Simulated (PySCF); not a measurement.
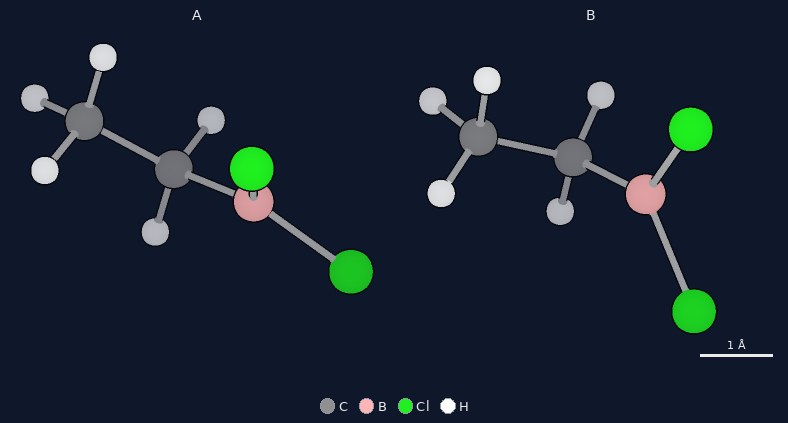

Two geometries of C2H5BCl2, drawn at one scale. One is the start of a relaxation, the other its converged end. The picture is a ball-and-stick view, seen from a free direction.

Method: PBE0-D3(BJ)/def2-SVP geometry optimisation, gas phase in PySCF. 

Question: Which of the two is the end point?

Answer: Structure A is the relaxed one. The start comes from GFN2-xTB. Its atoms were then displaced at random by about 0.03 Å. The largest move after the best rigid fit is that of a Cl atom, 1.01 Å. By element the largest moves are Cl 1.01 Å, H 0.42 Å, C 0.22 Å, B 0.11 Å. Some distances before and after: C–H 1.030 → 1.109 Å, C–H 1.164 → 1.100 Å, C–C 1.468 → 1.522 Å, C–H 1.054 → 1.101 Å. Among the angles between lasting bonds that change: H–C–H 110.6° → 103.4°, C–C–H 118.1° → 111.3°, C–C–H 105.6° → 111.6°. Among other motions, groups turn about B–C by about 55°. After 23 geometry steps the energy has fallen by 46.1 kJ/mol.

The PBE0-D3(BJ)/def2-SVP geometry optimisation behind this (10 atoms in its input) needed 74 s of wall time on one thread of Intel Xeon Platinum 8488C, with a peak memory of 0.42 GiB. The host was shared with other jobs, which can slow a run.
